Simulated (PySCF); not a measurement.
# MoO4 (-2): NMR shieldings

Aim: compute the NMR shieldings of MoO4 (-2) (`[O]=[Mo-2](=[O])(=[O])=[O]`).

Programs: PySCF 2.14.0, with routines of our own; each step states its level. All values are computed. Atoms count from 0.

3 further runs of the same task are left out: 3 for a basis unfit for spin-orbit shieldings.

### 1 The system as given

5 atoms, charge -2, multiplicity 1; geometry from: GFN2-xTB.

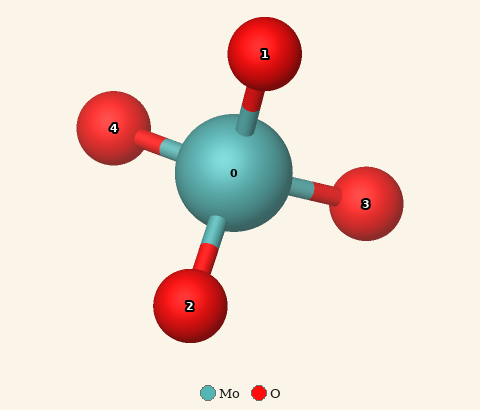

The starting geometry (molybdenum teal, oxygen red); sticks join atoms by distance alone.

### 2 NMR shieldings: PBE/x2c-SVPall-2c Mo:us-x2c-SVPall-2c, spin-free

Job settings and geometry (Å):

```
{"job": {"xc": "PBE", "basis": {"default": "x2c-SVPall-2c", "Mo": "us-x2c-SVPall-2c"}, "rel": "sf", "kind": "hnmr"}, "charge": -2, "multiplicity": 1}
Mo    -0.000770    -0.000020     0.000380
O      0.010420    -0.017700     1.700210
O      1.598490     0.010230    -0.576940
O     -0.807910     1.392550    -0.547160
O     -0.800230    -1.385070    -0.576500
```

With the program's defaults for keys left out, this is: PBE/x2c-SVPall-2c Mo:us-x2c-SVPall-2c GIAO NMR shielding, spin-free X2C, Gaussian nuclei, gas phase.

Run with:

```bash
> OMP_NUM_THREADS=1 python heavy_run.py task.json out
```

The driver reads the jobs from task.json and runs them one after another.

Standard output:

```text
spin-free SCF
coarse grid: 28896 points
cycle   1  E = -4346.4797932864  dE =  1.919e+00  |g| = 3.267e+00  |ddm| = 4.016e+00
cycle   2  E = -4327.6525604199  dE =  1.883e+01  |g| = 1.015e+01  |ddm| = 1.523e+01
cycle   3  E = -4347.9336105537  dE = -2.028e+01  |g| = 1.949e+00  |ddm| = 1.299e+01
cycle   4  E = -4348.5741512718  dE = -6.405e-01  |g| = 2.380e-01  |ddm| = 1.114e+00
cycle   5  E = -4348.5636202017  dE =  1.053e-02  |g| = 3.136e-01  |ddm| = 4.045e-01
cycle   6  E = -4348.5754305809  dE = -1.181e-02  |g| = 1.776e-01  |ddm| = 2.191e-01
cycle   7  E = -4348.5784396564  dE = -3.009e-03  |g| = 1.189e-01  |ddm| = 1.436e-01
cycle   8  E = -4348.5811989005  dE = -2.759e-03  |g| = 8.180e-03  |ddm| = 9.183e-02
cycle   9  E = -4348.5812125460  dE = -1.365e-05  |g| = 1.980e-03  |ddm| = 1.012e-02
cycle  10  E = -4348.5812121717  dE =  3.743e-07  |g| = 2.436e-03  |ddm| = 2.777e-03
final grid: 59240 points
cycle  11  E = -4348.5805226191  dE =  1.606e-05  |g| = 9.523e-03  |ddm| = 8.490e-03
cycle  12  E = -4348.5802743615  dE =  2.483e-04  |g| = 3.709e-02  |ddm| = 3.272e-02
cycle  13  E = -4348.5805396735  dE = -2.653e-04  |g| = 1.420e-03  |ddm| = 2.622e-02
cycle  14  E = -4348.5805400355  dE = -3.620e-07  |g| = 1.268e-04  |ddm| = 9.749e-04
cycle  15  E = -4348.5805400381  dE = -2.628e-09  |g| = 6.177e-05  |ddm| = 2.628e-04
converged SCF energy = -4348.5805400381
check of the scalar solution
cycle   1  E = -4348.5805400381  dE = -4.349e+03  |FDS-SDF| = 6.177e-05
cycle   2  E = -4348.5805400358  dE =  2.297e-09  |FDS-SDF| = 1.246e-04
cycle   3  E = -4348.5805400382  dE = -2.373e-09  |FDS-SDF| = 5.786e-05
converged, E = -4348.5805400382

Field gradients (au) and densities at the nuclei (bohr^-3)
atom        Vxx        Vyy        Vzz        centre      nuclear mean
  0 Mo    -0.0057    -0.0092     0.0149      74401.236      74347.190
  1 O     -0.0220    -0.0243     0.0464        286.825        286.825
  2 O     -0.0235    -0.0243     0.0479        286.825        286.825
  3 O     -0.0224    -0.0241     0.0465        286.825        286.825
  4 O     -0.0226    -0.0238     0.0464        286.825        286.825
without picture change
  0 Mo                           0.0152                    117595.084

Core orbital energies (eV)
atom   shell        mean    spread
  0 Mo 1s       -19780.154   0.000
  0 Mo 2s        -2785.734   0.000
  0 Mo 3s         -465.970   0.000
  0 Mo 4s          -54.769   0.000
  0 Mo 2p        -2490.103   0.000
  0 Mo 3p         -368.882   0.000
  0 Mo 4p          -29.448   0.003
  0 Mo 3d         -210.895   0.014

Shielding tensors (ppm)
atom      isotropic    diamagn.    paramagn.     s11        s22        s33       span
  0 Mo     -386.79     4028.05    -4414.84    -388.85    -386.01    -385.50       3.35
  1 O      -160.75      405.80     -566.55    -237.37    -235.62      -9.25     228.12
  2 O      -160.84      405.78     -566.63    -236.66    -236.36      -9.52     227.14
  3 O      -160.75      405.80     -566.55    -237.16    -235.79      -9.30     227.86
  4 O      -160.75      405.80     -566.55    -237.07    -235.89      -9.29     227.78
```

Wall time 7 s (1 thread of Arm Neoverse V2, shared host); peak memory 0.69 GiB.

### 3 NMR shieldings: PBE/x2c-SVPall-2c Mo:us-x2c-SVPall-2c in water, spin-free

Job settings and geometry (Å):

```
{"job": {"xc": "PBE", "basis": {"default": "x2c-SVPall-2c", "Mo": "us-x2c-SVPall-2c"}, "rel": "sf", "solvent": "water", "kind": "hnmr"}, "charge": -2, "multiplicity": 1}
Mo    -0.000770    -0.000020     0.000380
O      0.010420    -0.017700     1.700210
O      1.598490     0.010230    -0.576940
O     -0.807910     1.392550    -0.547160
O     -0.800230    -1.385070    -0.576500
```

Method: PBE/x2c-SVPall-2c Mo:us-x2c-SVPall-2c GIAO NMR shielding, spin-free X2C, Gaussian nuclei, IEF-PCM water.

Standard output:

```text
spin-free SCF
coarse grid: 28896 points
cycle   1  E = -4346.8479461321  dE =  1.551e+00  |g| = 3.251e+00  |ddm| = 4.016e+00
cycle   2  E = -4328.8033470227  dE =  1.804e+01  |g| = 1.009e+01  |ddm| = 1.278e+01
cycle   3  E = -4348.2728016719  dE = -1.947e+01  |g| = 1.953e+00  |ddm| = 1.060e+01
cycle   4  E = -4348.9244433143  dE = -6.516e-01  |g| = 2.143e-01  |ddm| = 1.104e+00
cycle   5  E = -4348.9170549282  dE =  7.388e-03  |g| = 2.512e-01  |ddm| = 1.976e-01
cycle   6  E = -4348.9263729063  dE = -9.318e-03  |g| = 1.018e-01  |ddm| = 1.666e-01
cycle   7  E = -4348.9276464192  dE = -1.274e-03  |g| = 5.633e-02  |ddm| = 8.924e-02
cycle   8  E = -4348.9282610401  dE = -6.146e-04  |g| = 9.066e-03  |ddm| = 4.091e-02
cycle   9  E = -4348.9282775212  dE = -1.648e-05  |g| = 7.474e-04  |ddm| = 8.435e-03
cycle  10  E = -4348.9282772477  dE =  2.736e-07  |g| = 1.387e-03  |ddm| = 1.261e-03
final grid: 59240 points
cycle  11  E = -4348.9275996325  dE =  3.928e-06  |g| = 4.784e-03  |ddm| = 4.244e-03
cycle  12  E = -4348.9275461767  dE =  5.346e-05  |g| = 1.719e-02  |ddm| = 1.473e-02
cycle  13  E = -4348.9276041213  dE = -5.794e-05  |g| = 9.547e-05  |ddm| = 1.151e-02
cycle  14  E = -4348.9276041177  dE =  3.532e-09  |g| = 1.791e-04  |ddm| = 2.068e-04
cycle  15  E = -4348.9276041229  dE = -5.186e-09  |g| = 2.928e-05  |ddm| = 1.170e-04
converged SCF energy = -4348.9276041229
check of the scalar solution
cycle   1  E = -4348.9276041230  dE = -4.349e+03  |FDS-SDF| = 2.928e-05
cycle   2  E = -4348.9276041224  dE =  5.657e-10  |FDS-SDF| = 6.022e-05
converged, E = -4348.9276041224

Field gradients (au) and densities at the nuclei (bohr^-3)
atom        Vxx        Vyy        Vzz        centre      nuclear mean
  0 Mo    -0.0057    -0.0092     0.0149      74401.342      74347.296
  1 O     -0.0024    -0.0047     0.0072        286.814        286.813
  2 O     -0.0040    -0.0047     0.0087        286.814        286.813
  3 O     -0.0027    -0.0045     0.0073        286.813        286.813
  4 O     -0.0030    -0.0042     0.0072        286.813        286.813
without picture change
  0 Mo                           0.0153                    117595.255

Core orbital energies (eV)
atom   shell        mean    spread
  0 Mo 1s       -19789.568   0.000
  0 Mo 2s        -2795.149   0.000
  0 Mo 3s         -475.389   0.000
  0 Mo 4s          -64.157   0.000
  0 Mo 2p        -2499.518   0.000
  0 Mo 3p         -378.301   0.000
  0 Mo 4p          -38.620   0.001
  0 Mo 3d         -220.314   0.014

Shielding tensors (ppm)
atom      isotropic    diamagn.    paramagn.     s11        s22        s33       span
  0 Mo     -387.60     4028.13    -4415.73    -389.60    -386.86    -386.35       3.25
  1 O      -123.40      405.22     -528.62    -184.32    -182.56      -3.32     181.00
  2 O      -123.24      405.20     -528.44    -183.30    -182.90      -3.53     179.77
  3 O      -123.28      405.21     -528.49    -183.94    -182.59      -3.29     180.65
  4 O      -123.34      405.21     -528.55    -183.92    -182.77      -3.31     180.61
```

Wall time 7 s (1 thread of Arm Neoverse V2, shared host); peak memory 0.7 GiB.

### 4 NMR shieldings: PBE/x2c-SVPall-2c Mo:us-x2c-SVPall-2c in dichloromethane, spin-free

Job settings and geometry (Å):

```
{"job": {"xc": "PBE", "basis": {"default": "x2c-SVPall-2c", "Mo": "us-x2c-SVPall-2c"}, "rel": "sf", "solvent": "dichloromethane", "kind": "hnmr"}, "charge": -2, "multiplicity": 1}
Mo    -0.000770    -0.000020     0.000380
O      0.010420    -0.017700     1.700210
O      1.598490     0.010230    -0.576940
O     -0.807910     1.392550    -0.547160
O     -0.800230    -1.385070    -0.576500
```

Level: PBE/x2c-SVPall-2c Mo:us-x2c-SVPall-2c GIAO NMR shielding, spin-free X2C, Gaussian nuclei, IEF-PCM dichloromethane.

Standard output:

```text
spin-free SCF
coarse grid: 28896 points
cycle   1  E = -4346.8098358020  dE =  1.589e+00  |g| = 3.254e+00  |ddm| = 4.016e+00
cycle   2  E = -4328.6484551204  dE =  1.816e+01  |g| = 1.011e+01  |ddm| = 1.297e+01
cycle   3  E = -4348.2339978251  dE = -1.959e+01  |g| = 1.960e+00  |ddm| = 1.079e+01
cycle   4  E = -4348.8893294551  dE = -6.553e-01  |g| = 2.171e-01  |ddm| = 1.108e+00
cycle   5  E = -4348.8816574346  dE =  7.672e-03  |g| = 2.573e-01  |ddm| = 2.104e-01
cycle   6  E = -4348.8909707593  dE = -9.313e-03  |g| = 1.158e-01  |ddm| = 1.692e-01
cycle   7  E = -4348.8925337647  dE = -1.563e-03  |g| = 6.779e-02  |ddm| = 9.961e-02
cycle   8  E = -4348.8934315935  dE = -8.978e-04  |g| = 8.791e-03  |ddm| = 4.978e-02
cycle   9  E = -4348.8934470694  dE = -1.548e-05  |g| = 9.801e-04  |ddm| = 8.389e-03
cycle  10  E = -4348.8934466336  dE =  4.358e-07  |g| = 1.776e-03  |ddm| = 1.665e-03
final grid: 59240 points
cycle  11  E = -4348.8927660665  dE =  6.899e-06  |g| = 6.280e-03  |ddm| = 5.494e-03
cycle  12  E = -4348.8926723146  dE =  9.375e-05  |g| = 2.281e-02  |ddm| = 1.949e-02
cycle  13  E = -4348.8927737558  dE = -1.014e-04  |g| = 2.071e-04  |ddm| = 1.526e-02
cycle  14  E = -4348.8927737577  dE = -1.942e-09  |g| = 1.962e-04  |ddm| = 2.802e-04
cycle  15  E = -4348.8927737637  dE = -5.969e-09  |g| = 3.801e-05  |ddm| = 1.263e-04
converged SCF energy = -4348.8927737637
check of the scalar solution
cycle   1  E = -4348.8927737637  dE = -4.349e+03  |FDS-SDF| = 3.801e-05
cycle   2  E = -4348.8927737631  dE =  6.085e-10  |FDS-SDF| = 6.803e-05
converged, E = -4348.8927737631

Field gradients (au) and densities at the nuclei (bohr^-3)
atom        Vxx        Vyy        Vzz        centre      nuclear mean
  0 Mo    -0.0059    -0.0091     0.0150      74401.335      74347.290
  1 O     -0.0042    -0.0065     0.0107        286.814        286.813
  2 O     -0.0059    -0.0064     0.0123        286.814        286.814
  3 O     -0.0046    -0.0062     0.0108        286.814        286.813
  4 O     -0.0049    -0.0058     0.0107        286.814        286.814
without picture change
  0 Mo                           0.0153                    117595.244

Core orbital energies (eV)
atom   shell        mean    spread
  0 Mo 1s       -19788.620   0.000
  0 Mo 2s        -2794.201   0.000
  0 Mo 3s         -474.441   0.000
  0 Mo 4s          -63.207   0.000
  0 Mo 2p        -2498.570   0.000
  0 Mo 3p         -377.352   0.000
  0 Mo 4p          -37.669   0.001
  0 Mo 3d         -219.365   0.014

Shielding tensors (ppm)
atom      isotropic    diamagn.    paramagn.     s11        s22        s33       span
  0 Mo     -386.79     4028.11    -4414.89    -388.81    -386.03    -385.51       3.30
  1 O      -125.48      405.30     -530.78    -187.22    -185.48      -3.75     183.47
  2 O      -125.49      405.27     -530.77    -186.47    -185.96      -4.05     182.41
  3 O      -125.49      405.29     -530.78    -187.00    -185.68      -3.81     183.20
  4 O      -125.54      405.29     -530.83    -186.97    -185.84      -3.82     183.15
```

It took 7.1 s on 1 thread of Arm Neoverse V2, shared host; peak memory 0.7 GiB.

### 5 Shieldings side by side

| run | O2 | O3 | O4 | O1 | Mo0 | time |
| --- | --- | --- | --- | --- | --- | --- |
| step 2, PBE/x2c-SVPall-2c Mo:us-x2c-SVPall-2c, spin-free | -160.8 | -160.8 | -160.8 | -160.7 | -386.8 | 7 s |
| step 3, PBE/x2c-SVPall-2c Mo:us-x2c-SVPall-2c in water, spin-free | -123.2 | -123.3 | -123.3 | -123.4 | -387.6 | 7 s |
| step 4, PBE/x2c-SVPall-2c Mo:us-x2c-SVPall-2c in dichloromethane, spin-free | -125.5 | -125.5 | -125.5 | -125.5 | -386.8 | 7.1 s |

### 6 Outcome

```
                                                                                quantity                                                       value
                   shieldings (step 2, PBE/x2c-SVPall-2c Mo:us-x2c-SVPall-2c, spin-free)  Mo0 -386.8, O1 -160.7, O2 -160.8, O3 -160.8, O4 -160.8 ppm
          shieldings (step 3, PBE/x2c-SVPall-2c Mo:us-x2c-SVPall-2c in water, spin-free)  Mo0 -387.6, O1 -123.4, O2 -123.2, O3 -123.3, O4 -123.3 ppm
shieldings (step 4, PBE/x2c-SVPall-2c Mo:us-x2c-SVPall-2c in dichloromethane, spin-free)  Mo0 -386.8, O1 -125.5, O2 -125.5, O3 -125.5, O4 -125.5 ppm
```

In step 2 the highest level lies above zero, so the outer electrons are held by the basis. A continuum can't give the shift that close solvent molecules cause at an ion. O2 (with its equivalent atoms) moves most between the runs, by 38 ppm; the labels say what changes from run to run. No run holds spin-orbit coupling, which is large for shieldings at and beside heavy atoms. The geometry comes from tight binding, which is rough for metal atoms, and these values hang on it.
